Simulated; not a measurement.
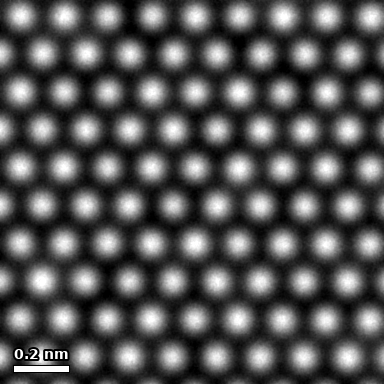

Dark-field STEM-like image of Pd (Fm-3m, No. 225) along [111]. The image is simulated as a sum over atoms of Z^1.7, blurred by a 0.91 Å probe (no channelling). The probe carries 15 % of its weight in a tail 2.5 times as wide. Shot noise and the speckle of an amorphous layer were added. Atomic positions: the input geometry of a calculation.

**Interpret the image.**

The columns repeat on a hexagonal net with a repeat of 1.59 Å (plane group p6mm). All columns are alike (Pd). The shortest distance between visible columns is 1.59 Å in projection. Along the beam the structure repeats every 6.77 Å (by the cell; the image doesn't show it).

Cost: the HSE06 single point behind this needed 2.7 min (wall time) on 4 threads (processor not recorded). The program was a development build.
